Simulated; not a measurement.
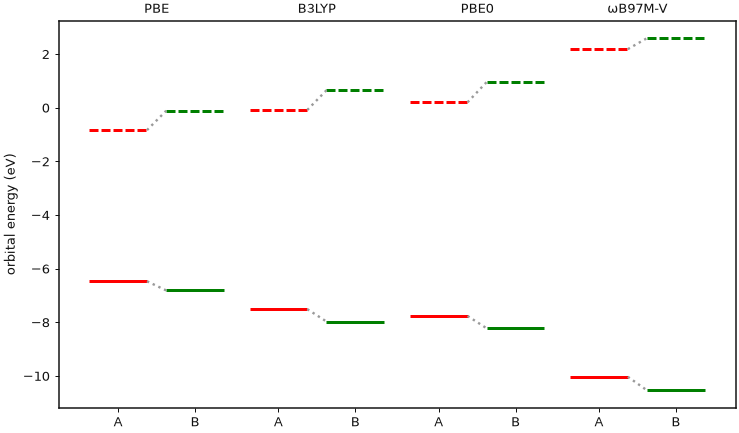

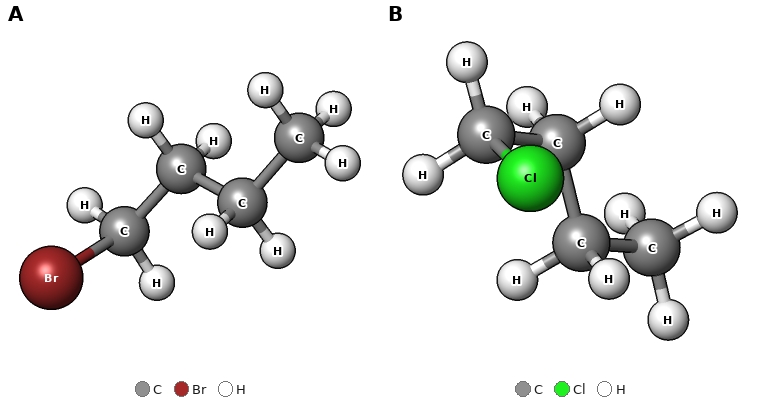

One change: A, C₄H₉Br (SMILES CCCCBr), becomes B, C₄H₉Cl (SMILES CCCCCl). Br on C is replaced by Cl. HOMO (solid) and LUMO (dashed) computed in def2-TZVPP at PBE0-D4/def2-TZVP geometries, both minima by their frequencies, gas phase. Empty levels above zero depend strongly on the basis.

What does the change do to HOMO and LUMO?

PBE: the HOMO falls by 0.34 eV, the LUMO rises by 0.72 eV, and the separation goes from 5.63 to 6.70 eV. B3LYP: the HOMO falls by 0.46 eV, the LUMO rises by 0.74 eV, and the separation goes from 7.43 to 8.62 eV. PBE0: the HOMO falls by 0.46 eV, the LUMO rises by 0.76 eV, and the separation goes from 7.97 to 9.19 eV. ωB97M-V: the HOMO falls by 0.51 eV, the LUMO rises by 0.41 eV, and the separation goes from 12.22 to 13.13 eV.

Do the functionals agree on the effect?

They agree on the direction for both levels; the HOMO shift lies between −0.51 and −0.34 eV and the LUMO shift between 0.41 and 0.76 eV, while the separations themselves differ by up to 6.6 eV between functionals.

Note: one conformer of each flexible molecule.
